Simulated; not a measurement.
# The stack of 1T-HfSTe under silicene, shifted by a third of the diagonal under a gate

How does the stack of 1T-HfSTe under silicene, shifted by a third of the diagonal take up charge from its gate?

Calculated with an electronic-structure code; plane-wave DFT, PBEsol-D3(BJ), built-in PAW.

**1. Starting point**

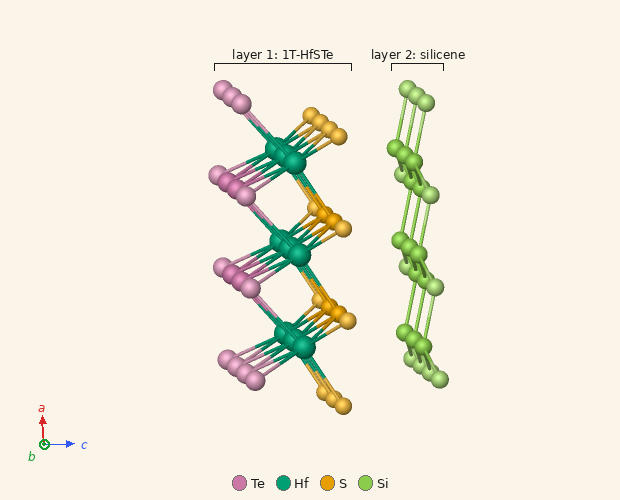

Start, viewed from the side, with the c axis across the page; tellurium pink, hafnium teal, sulfur orange, silicon green. 2×2×1 cells are drawn. Some periodic images of atoms are drawn too.

The cell holds 5 atoms: 1 Te, 1 Hf, 1 S and 2 Si. Cell: a = 3.838 Å, b = 3.837 Å, c = 44.829 Å, α = 90.0°, β = 90.0°, γ = 120.0°. Regions: layer 1: 1T-HfSTe, 3 atoms (1 Te, 1 Hf and 1 S); layer 2: silicene, 2 atoms (2 Si). Vacuum lies along c.

**2. Relaxing the slab**

The starting cell is a guess, so the in-plane lattice and the atoms are relaxed first, with the slab cut off from its images along the normal.

File input.yaml:

```yaml
crystal:
  lattice:
    - [3.8375, 0.0, 0.0]
    - [-1.91875, 3.323372487, 0.0]
    - [0.0, 0.0, 44.8292423693]
  atoms:
    - { symbol: Te, position: [0.6666666667, 0.3333333333, 0.422715152] }
    - { symbol: Hf, position: [0.0, 0.0, 0.4674659579] }
    - { symbol: S, position: [0.3333333333, 0.6666666667, 0.5003261528] }
    - { symbol: Si, position: [0.0, 0.0, 0.5672467574] }
    - { symbol: Si, position: [0.6666666667, 0.3333333333, 0.577284848] }
  periodic: [true, true, false]
kpoints:
  mp_grid: { grid: [12, 12, 1] }
hamiltonian:
  xc: pbesol
  dispersion: d3bj
scf:
  occupations: { method: fermi_dirac, width: 0.05 }
  convergence: { dr2_threshold: 1.0e-09 }
relax:
  f_tol: 0.004
  max_steps: 90
  cell: {}
output:
  write_potential: true
  write_density: true
  volumetric_format: npy
```

The run is started by

```bash
$ dft run input.yaml --threads 4 --pin off --max-ram 12288MiB --backend cpu --events-out ev --progress --plain --runs-dir out
```

Numbers of over 12 decimals in the logs are rounded to 6 here.

Output:

```text
Warning: relax.cell: scf.convergence.dr2_threshold = 1e-9 eV is looser than the 1.74459634889e-10 eV advised for a relaxation that steers and ends on the stress (1e-10 eV for each atom of the cell: 5, times the square of relax.cell.stress_2d_tol = 0.05 N/m over 16.9 Å (the atoms' height at the walk's start and 5 Å past either face), 2.953e-2 GPa, over a crystal's default 0.05). What an SCF threshold leaves in a stress goes as its square root, and in the free energy as the threshold itself, and one threshold admits the most on a small cell: [figures from the program's tests cut] Set scf.convergence.dr2_threshold to 1.74459634889e-10 eV or tighter. [rest of the remark cut]
Engine: dft, aarch64-unknown-linux-gnu
Pseudopotentials: kind: paw
Pseudopotential: Te, paw, valence charge 16, recommended cutoff 420 eV (normal), Te.paw
Pseudopotential: Hf, paw, valence charge 26, recommended cutoff 420 eV (normal), Hf.paw
Pseudopotential: S, paw, valence charge 6, recommended cutoff 420 eV (normal), S.paw
Pseudopotential: Si, paw, valence charge 4, recommended cutoff 420 eV (normal), Si.paw
Functional definition: PBEsol
  exchange = pbesol_x
  correlation = pbesol_c
Crystal: 5 atoms, lattice volume = 571.727 Å³
Basis set: ecut = 420 eV, 11117 PW (Γ), exchange–correlation on 54×54×600 points (8 copies of the dense FFT grid, shifted against one another)
Bands: 34, of which v1, the nominal top of the filled ones, is band 28 counted from 1 (27 counted from 0)
Symmetry: 6 space group operations
Space group: P3m1 (ITA 156), of the structure as read, at distance tolerance 8.3e-5 Å
k-points: 19 of 144 (time reversal used)
Non-local potential: Te, projectors of the file, l = 0: 2, l = 1: 2, l = 2: 2, l = 3: 2
Non-local potential: Hf, projectors of the file, l = 0: 3, l = 1: 2, l = 2: 2, l = 3: 3
Non-local potential: S, projectors of the file, l = 0: 2, l = 1: 2, l = 2: 2
Non-local potential: Si, projectors of the file, l = 0: 2, l = 1: 2, l = 2: 2
PAW form: soft (Blöchl's): semilocal exchange-correlation on the pseudo side does not see the compensation charge
PAW frozen core: Te, regenerated for the run's functional, and the local potential with it (the file was generated under x = pbe(κ = 0.804, μ = 0.219515), c = pbe(β = 0.066725))
PAW frozen core: Hf, regenerated for the run's functional, and the local potential with it (the file was generated under x = pbe(κ = 0.804, μ = 0.219515), c = pbe(β = 0.066725))
PAW frozen core: S, regenerated for the run's functional, and the local potential with it (the file was generated under x = pbe(κ = 0.804, μ = 0.219515), c = pbe(β = 0.066725))
PAW frozen core: Si, regenerated for the run's functional, and the local potential with it (the file was generated under x = pbe(κ = 0.804, μ = 0.219515), c = pbe(β = 0.066725))
PAW one-centre angular grid: Te, 590 points (default); XC on 64 Gauss nodes
PAW one-centre angular grid: Hf, 590 points (default); XC on 64 Gauss nodes
PAW one-centre angular grid: S, 110 points (default); XC on 64 Gauss nodes
PAW one-centre angular grid: Si, 110 points (default); XC on 64 Gauss nodes
Initial density: superposition of atomic densities (neutral atoms: chi_scale 0, normalization atom), corrected by the library's trained network
Initial wavefunctions: pseudopotential atomic-orbital guess
Functional: x = pbesol(κ = 0.804, μ = 0.123457), c = pbesol(β = 0.046)
SCF iter   1: F=—  HF=-24630.526941 eV  |F-HF|=—  |Δ(HF+E_count)|=         —  Δρ=2.63e-3  dr2=3.60e-1  ethr=1.77e-3  ⟨swp⟩=14.9  Hψ=4346  notcnv=0
preconditioner: auto → LDOS  [insulator: Δε(μ)=0.157 eV  Ē_g=10.158 eV  σ=0.050 eV  W_gap=0.51  n_scr=26 (ndim 8)  ℏωp=9.6 eV  f_vac=0.752  D(μ)=0.88/eV (n_scr^D=6)  ε∞_Penn≈1.9  β→1.0]
SCF iter   2: F=—  HF=-24630.568940 eV  |F-HF|=—  |Δ(HF+E_count)|=   4.20e-2  Δρ=3.47e-3  dr2=9.18e-1  ethr=6.43e-4  ⟨swp⟩=4.2  Hψ=1365  notcnv=0  defer=9  recentre
SCF iter   3: F=—  HF=-24630.499493 eV  |F-HF|=—  |Δ(HF+E_count)|=   6.94e-2  Δρ=7.45e-4  dr2=5.29e-2  ethr=6.43e-4  ⟨swp⟩=4.2  Hψ=1196  notcnv=0  defer=9
SCF iter   4: F=—  HF=-24630.496452 eV  |F-HF|=—  |Δ(HF+E_count)|=   3.04e-3  Δρ=2.10e-4  dr2=1.43e-3  ethr=9.44e-5  ⟨swp⟩=2.2  Hψ=1032  notcnv=0  defer=9
SCF iter   5: F=—  HF=-24630.496483 eV  |F-HF|=—  |Δ(HF+E_count)|=   3.02e-5  Δρ=6.58e-5  dr2=7.28e-5  ethr=2.55e-6  ⟨swp⟩=3.1  Hψ=1045  notcnv=0  defer=9
SCF iter   6: F=—  HF=-24630.496531 eV  |F-HF|=—  |Δ(HF+E_count)|=   4.84e-5  Δρ=2.43e-5  dr2=4.08e-6  ethr=1.30e-7  ⟨swp⟩=3.1  Hψ=1285  notcnv=0  defer=9
SCF iter   7: F=—  HF=-24630.496506 eV  |F-HF|=—  |Δ(HF+E_count)|=   2.51e-5  Δρ=9.20e-6  dr2=2.18e-6  ethr=7.28e-9  ⟨swp⟩=3.6  Hψ=1462  notcnv=0  defer=9
SCF iter   8: F=—  HF=-24630.496506 eV  |F-HF|=—  |Δ(HF+E_count)|=  3.86e-10  Δρ=2.32e-6  dr2=8.99e-8  ethr=3.89e-9  ⟨swp⟩=2.4  Hψ=857  notcnv=0  defer=9
SCF iter   9: F=—  HF=-24630.496506 eV  |F-HF|=—  |Δ(HF+E_count)|=   4.33e-8  Δρ=9.64e-7  dr2=7.66e-9  ethr=1.61e-10  ⟨swp⟩=3.6  Hψ=1480  notcnv=0  defer=9
SCF iter  10: F=—  HF=-24630.496506 eV  |F-HF|=—  |Δ(HF+E_count)|=   3.59e-8  Δρ=4.85e-7  dr2=4.11e-9  ethr=1.79e-12  ⟨swp⟩=12.7  Hψ=5323  notcnv=0
SCF iter  11: F=-24630.496506 eV  HF=-24630.496506 eV  |F-HF|=4.54e-9  |Δ(HF+E_count)|=   5.68e-9  Δρ=2.06e-7  dr2=2.80e-10  ethr=1.79e-12  ⟨swp⟩=8.6  Hψ=4588  notcnv=0
SCF 1 converged in 11 iterations: F = -24630.496506 eV  dr2 = 2.80e-10
  greatest PAW one-centre occupation: 0.998 electrons in one spin orbital (limit 2), on the Hf atom at site 1 (counted from 0), in its partial waves of l = 3
relax step   1: F+E_penalty+E_count = -24630.49650605 eV  Δ(F+E_penalty+E_count) = +0.000e0 eV  max|allowed force component| = 1.693e0 eV/Å  Δτ_max = 0.0000 Å  P = -6.373 N/m  Ω = 571.727 Å³  fix = [c, alpha, beta]  reactions: c +0.000 N/m  (11 SCF iters, accepted)
Crystal: 5 atoms, lattice volume = 563.172 Å³
Basis set: ecut = 420 eV, 10973 PW (Γ), exchange–correlation on 54×54×600 points (8 copies of the dense FFT grid, shifted against one another)
Initial density: handed on by an earlier stage of this run
Initial wavefunctions: those handed on with the density
iter 1 solved again at ethr=5.48e-4 eV; its pass at ethr=3.10e-3 eV (dr2=3.07e-1 eV) is discarded
SCF iter   1: F=—  HF=-24630.917975 eV  |F-HF|=—  |Δ(HF+E_count)|=         —  Δρ=4.14e-3  dr2=3.27e-1  ethr=5.48e-4  ⟨swp⟩=2.0  Hψ=4812  notcnv=0
preconditioner: auto → LDOS  [metal: Δε(μ)=0.087 eV  Ē_g=10.322 eV  σ=0.050 eV  W_gap=0.40  n_scr=26 (ndim 8)  ℏωp=9.6 eV  f_vac=0.756  D(μ)=0.77/eV (n_scr^D=6)  β→1.0]
[...]
SCF iter  10: F=-24630.913540 eV  HF=-24630.913540 eV  |F-HF|=1.26e-8  |Δ(HF+E_count)|=   4.14e-8  Δρ=3.78e-7  dr2=6.01e-10  ethr=1.79e-12  ⟨swp⟩=12.8  Hψ=5659  notcnv=0
SCF 3 converged in 10 iterations: F = -24630.913540 eV  dr2 = 6.01e-10
relax step   3: F+E_penalty+E_count = -24630.91353962 eV  Δ(F+E_penalty+E_count) = -5.924e-2 eV  max|allowed force component| = 1.566e-1 eV/Å  Δτ_max = 0.1930 Å  P = -0.348 N/m  Ω = 553.853 Å³  energy of the carried Pulay correction = +6.376e-4 eV  fix = [c, alpha, beta]  reactions: c -0.000 N/m  (10 SCF iters, accepted)
[...]
relax step   4: F+E_penalty+E_count = -24630.91745378 eV  Δ(F+E_penalty+E_count) = -3.914e-3 eV  max|allowed force component| = 1.051e-1 eV/Å  Δτ_max = 0.1257 Å  P = +0.358 N/m  Ω = 549.120 Å³  energy of the carried Pulay correction = +8.098e-4 eV  fix = [c, alpha, beta]  reactions: c +0.000 N/m  (10 SCF iters, accepted)
[...]
relax step   5: F+E_penalty+E_count = -24630.91927372 eV  Δ(F+E_penalty+E_count) = -1.820e-3 eV  max|allowed force component| = 1.298e-1 eV/Å  Δτ_max = 0.0636 Å  P = -0.084 N/m  Ω = 548.791 Å³  energy of the carried Pulay correction = +8.218e-4 eV  fix = [c, alpha, beta]  reactions: c -0.000 N/m  (10 SCF iters, accepted)
[...]
relax step   6: F+E_penalty+E_count = -24630.92167287 eV  Δ(F+E_penalty+E_count) = -2.399e-3 eV  max|allowed force component| = 1.172e-2 eV/Å  Δτ_max = 0.0388 Å  P = -0.064 N/m  Ω = 550.382 Å³  energy of the carried Pulay correction = +7.637e-4 eV  fix = [c, alpha, beta]  reactions: c -0.000 N/m  (9 SCF iters, accepted)
[...]
relax step   7: F+E_penalty+E_count = -24630.92175000 eV  Δ(F+E_penalty+E_count) = -7.714e-5 eV  max|allowed force component| = 9.407e-3 eV/Å  Δτ_max = 0.0038 Å  P = -0.015 N/m  Ω = 549.844 Å³  energy of the carried Pulay correction = +7.834e-4 eV  fix = [c, alpha, beta]  reactions: c -0.000 N/m  (8 SCF iters, accepted)
[...]
relax step   8: F+E_penalty+E_count = -24630.92176023 eV  Δ(F+E_penalty+E_count) = -1.023e-5 eV  max|allowed force component| = 1.887e-3 eV/Å  Δτ_max = 0.0006 Å  P = +0.005 N/m  Ω = 549.728 Å³  energy of the carried Pulay correction = +7.876e-4 eV  fix = [c, alpha, beta]  reactions: c +0.000 N/m  (6 SCF iters, accepted)
Initial wavefunctions: pseudopotential atomic-orbital guess (no wavefunctions were taken with the density)
iter 1 solved again at ethr=4.56e-7 eV; its pass at ethr=3.10e-3 eV (dr2=2.55e-4 eV) is discarded
SCF iter   1: F=—  HF=-24630.920990 eV  |F-HF|=—  |Δ(HF+E_count)|=         —  Δρ=1.56e-5  dr2=1.82e-7  ethr=4.56e-7  ⟨swp⟩=5.3  Hψ=7331  notcnv=0
eigensolver tolerance schedule: the retry pair's looser diagonalisation over-reported the residual by 1401.91 of it (diagonalisation noise at 0.26 of the residual, at the tolerance the schedule requests for it); recorded, not acted on — ethr = c·dr2/N_el stays at c = 1.0e-1
SCF iter   2: F=—  HF=-24630.921012 eV  |F-HF|=—  |Δ(HF+E_count)|=   2.20e-5  Δρ=1.27e-5  dr2=7.63e-7  ethr=3.25e-10  ⟨swp⟩=5.1  Hψ=2309  notcnv=0
SCF iter   3: F=—  HF=-24630.921011 eV  |F-HF|=—  |Δ(HF+E_count)|=   1.35e-6  Δρ=4.48e-6  dr2=1.99e-7  ethr=3.25e-10  ⟨swp⟩=3.3  Hψ=1517  notcnv=0
SCF iter   4: F=—  HF=-24630.921011 eV  |F-HF|=—  |Δ(HF+E_count)|=   4.55e-8  Δρ=1.38e-6  dr2=1.04e-7  ethr=3.25e-10  ⟨swp⟩=3.0  Hψ=1516  notcnv=0
SCF iter   5: F=—  HF=-24630.921011 eV  |F-HF|=—  |Δ(HF+E_count)|=   8.39e-9  Δρ=4.28e-7  dr2=1.66e-9  ethr=1.86e-10  ⟨swp⟩=2.2  Hψ=757  notcnv=0
SCF iter   6: F=-24630.921011 eV  HF=-24630.921011 eV  |F-HF|=5.97e-10  |Δ(HF+E_count)|=   1.47e-9  Δρ=1.94e-7  dr2=2.43e-10  ethr=1.79e-12  ⟨swp⟩=16.3  Hψ=5759  notcnv=0
SCF 9 converged in 6 iterations: F = -24630.921011 eV  dr2 = 2.43e-10
relax step   9: F+E_penalty+E_count = -24630.92101091 eV  Δ(F+E_penalty+E_count) = +7.493e-4 eV  max|allowed force component| = 2.034e-3 eV/Å  Δτ_max = 0.0000 Å  P = +0.001 N/m  Ω = 549.728 Å³  fix = [c, alpha, beta]  reactions: c +0.000 N/m  stress off target by 1.31e-3 N/m on what of the cell is left free  SCF on the basis re-selected at this cell (its energy is not comparable with the rows above)  (6 SCF iters)
basis re-selected at this cell: Δ(F+E_penalty+E_count) = +7.493e-4 eV, ΔP = -0.004 N/m vs the last step (what re-selecting the basis moved, of the pressure what is left beyond the Pulay correction that the steps carried, after the strain that the cell walked since its last selection, with what the two solves' SCF thresholds leave and, on support functions, any second-order correction that the steps lacked; it is no m [...]
WARN: The output density's exchange-correlation potential varies sharply where the density is thin. Do not read a vacuum level from v_tot or v_xc, or from such a field of the output density. On a cell that repeats whose density bears no net charge and no dipole along the vacuum's axis use v_es (v_loc + v_h of the components); under efield.dipole_correction with no amplitude use v_es + v_field, which holds any externa [...]
SCF converged after 6 iterations
Free energy (F): -24630.921011 eV
Harris-Foulkes:  -24630.921011 eV  (|F-HF|=5.97e-10)
Internal energy: -24630.915182 eV  (E = F + TS)
E sigma→0 (E₀):  -24630.918096 eV
Entropy (-TS):   -0.005829 eV (-1.166 meV/atom)
Fermi energy:    -4.748842 eV
--- Per-component energies (eV) ---
  E_band       = -1250.393017
  E_kinetic    = 789.700782
  E_local      = -216268.151978  (includes V_loc(G=0)·N_el)
  E_nonlocal   = -1464.271450
  E_hartree    = 107605.286963
  E_xc         = -625.624032
  E_vxc        = -549.850127  (∫ρ·V_xc dr)
  E_paw        = -12973.154207  (= ΣΔE_a)
  E_vpaw       = 1031.606656  (= ΣTr[D̂ρ^β])
  E_aug_tail   = -0.000164  (compensation charges beyond the density's cutoff)
  E_ewald      = 98304.937133
  E_disp       = -1.389206  (pairwise vdW)
  E_core_change = 1.750977  (= ΣΔE_core)
  E_smearing   = -0.005829  (= −TS)
  E_closure    = 0.000000  (closes the sum)
  Σ components = -24630.921011   (vs F -24630.921011, Δ=0.00e0)
--- Forces (eV/Å), atoms counted from 1 ---
  atom   1  Te    -0.00000000    -0.00000000    -0.00017896
  atom   2  Hf     0.00000000     0.00000000    -0.00172256
  atom   3  S      0.00000000     0.00000000     0.00203478
  atom   4  Si    -0.00000000     0.00000000    -0.00020509
  atom   5  Si     0.00000000     0.00000000     0.00007345
  max |Σ_I F_I| component: 1.62e-6 eV/Å
--- 2D stress c σ (N/m, compression-positive) ---
        0.001308       0.000000       0.000000
       -0.000000       0.001308       0.000000
        0.000000       0.000000       0.000000
  P = ½ c Tr σ = 0.0013 N/m
--- Band table (eV; the first three rows and the last of 19) ---
  k-point 0: bands = [... 24 lower, -5.4909, -5.4909, -4.5035, -4.5035, -3.9697, -3.9697, -3.1961, -2.1216, ... 2 higher]
  k-point 1: bands = [... 24 lower, -6.0950, -5.6606, -5.2765, -4.8762, -3.8894, -3.5627, -2.9365, -2.0892, ... 2 higher]
  k-point 2: bands = [... 24 lower, -6.6398, -6.0642, -6.0333, -5.3326, -4.1011, -3.0436, -2.7816, -2.2464, ... 2 higher]
  k-point 18: bands = [... 24 lower, -7.8127, -7.6354, -7.2055, -4.9007, -4.7453, -2.9581, -2.9467, -2.6426, ... 2 higher]
  the weakly bound empty levels are not read free of the cell's end (no_gap_told)
--- Relaxed structure (8 steps of the walk, 8 accepted, 1 SCFs on fresh bases) ---
  F+E_penalty+E_count = -24630.92101091 eV   max|allowed force component| = 2.034e-3 eV/Å   (the final SCF, on the basis selected at the relaxed cell)
  cell:  # Å, volume = 549.7276 Å³
    - [3.762944, 0, 0]
    - [-1.881472, 3.258805, 0]
    - [0, 0, 44.8292423693]
  atoms:
    - { symbol: Te, position: [0.666667, 0.333333, 0.429571] }
    - { symbol: Hf, position: [1.5543122343879768e-17, -8.881784196952786e-17, 0.471547] }
    - { symbol: S, position: [0.333333, 0.666667, 0.499874] }
    - { symbol: Si, position: [1.5543122343879787e-17, -8.881784196952782e-17, 0.560453] }
    - { symbol: Si, position: [0.666667, 0.333333, 0.573594] }
```

The job ended after 86 s (4 threads of Arm Neoverse V2, shared host; peak memory 1.1 GiB).

Step by step:

```
step  energy less that of the first step (eV)  largest force component (eV/Å)  volume (Å³)
   1                                   0.0000                          1.6927       571.73
   2                                  -0.3578                          0.1949       563.17
   3                                  -0.4170                          0.1566       553.85
   4                                  -0.4209                          0.1051       549.12
   5                                  -0.4228                          0.1298       548.79
   6                                  -0.4252                          0.0117       550.38
   7                                  -0.4252                          0.0094       549.84
   8                                  -0.4253                          0.0019       549.73
  9*                                  -0.4245                          0.0020       549.73
```

Relaxation steps marked * repeat the geometry before them on a plane-wave basis chosen anew for their cell, so energy and pressure can jump there.

The run keeps the 6 symmetry operations that it works with, so distortions that break them were not tested.

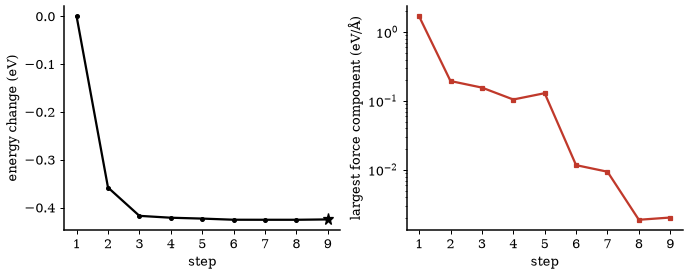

Energy and largest force along the relaxation. Stars mark steps on a basis chosen anew.

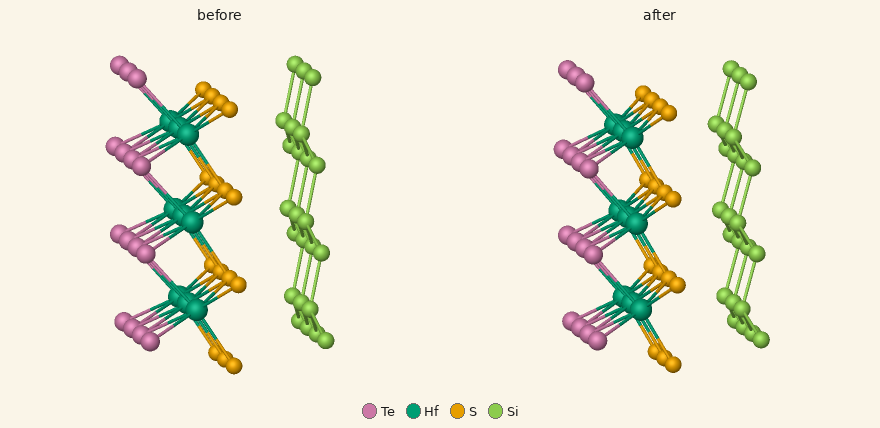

The structure before and after the relaxation, drawn at the same scale.

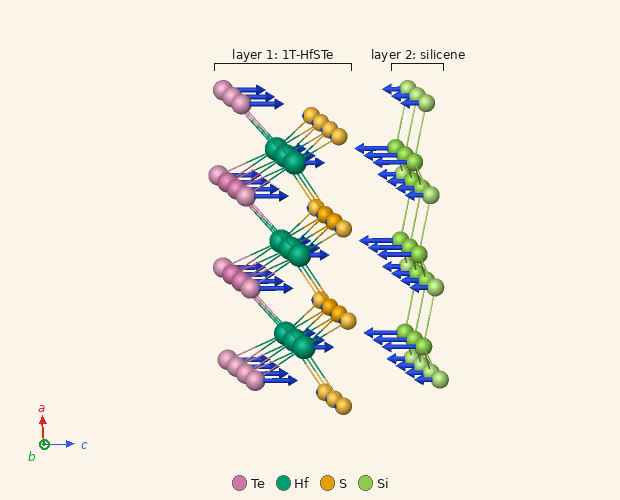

Displacements in the relaxation, exaggerated, measured against the changing cell; the longest in the cell stands for 0.31 Å. 2×2×1 cells are drawn. Some periodic images of atoms are drawn too.

```
cell as run  before  after  change
      a (Å)   3.838  3.763  -1.9 %
      b (Å)   3.837  3.763  -1.9 %
```

The atoms that moved most (Å, along periodic axes as changes of fractional coordinates times the final cell, across vacuum about the mean position):

| atom | dx | dy | dz | length |
| --- | --- | --- | --- | --- |
| Te1 | 0.000 | 0.000 | 0.307 | 0.307 |
| Si4 | 0.000 | 0.000 | -0.305 | 0.305 |
| Hf2 | 0.000 | 0.000 | 0.183 | 0.183 |
| Si5 | 0.000 | 0.000 | -0.165 | 0.165 |
| S3 | 0.000 | 0.000 | -0.020 | 0.020 |

The relaxed structure:

```xyz
5
Lattice="3.7629 0.0000 0.0000 -1.8815 3.2588 0.0000 0.0000 0.0000 44.8292" Properties=species:S:1:pos:R:3
Te    1.8815    1.0863   19.2574
Hf    0.0000    0.0000   21.1391
S     0.0000    2.1725   22.4090
Si    0.0000    0.0000   25.1247
Si    1.8815    1.0863   25.7138
```

Numbers from this step:

```yaml
energy_at_zero_smearing: -24630.9181 eV
```

The lattice constant a goes from 3.838 to 3.763 Å.

[end of part 1 of 4]

[Logs are printed without paths, hosts, clocks, repeated set-up lines and the standing remarks that a program may print on its own settings, such as how far it seeks lower states.]

[Hosts, paths, dates, database ids (printed as entryN), source tags and the programs' standing remarks are cut or masked in the printed files.]

[Maps of the electrostatic potential energy from the program leave out the sawtooth potential of an applied field or a dipole correction, so their vacuum need not be flat; planar profiles and work functions include it.]
